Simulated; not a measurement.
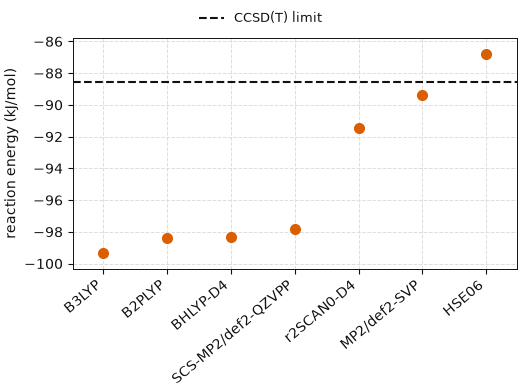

Electronic reaction energy of CH₆AlFSi (F[CH]([AlH2])[SiH3]) + H₂O (O) → SiH₄O (O[SiH3]) + CH₄AlF (F[CH2][AlH2]) (SMILES in brackets) at several levels (functionals in def2-TZVPP unless a basis is named), isolated molecules at PBE0-D4 triple-zeta geometries, minima by their frequencies, no zero-point or thermal terms. The line is frozen-core CCSD(T) at the basis limit (MP2 extrapolated from triple and quadruple zeta, plus CCSD(T) less MP2 in a smaller set). B2PLYP holds a correlation term that converges slowly with the basis, so part of the distance to the limit is basis error. No dispersion term is added to B3LYP, B2PLYP and HSE06. The distance of SCS-MP2/def2-QZVPP and MP2/def2-SVP to the limit includes basis error.

Which level comes closest to the line (CCSD(T) limit), and which misses most?

Closest MP2/def2-SVP (−89.4 kJ/mol), against −88.6 kJ/mol; farthest B3LYP (−99.3 kJ/mol).

What range do the values span, the line included?

From −99.3 kJ/mol (B3LYP) to −86.8 kJ/mol (HSE06).
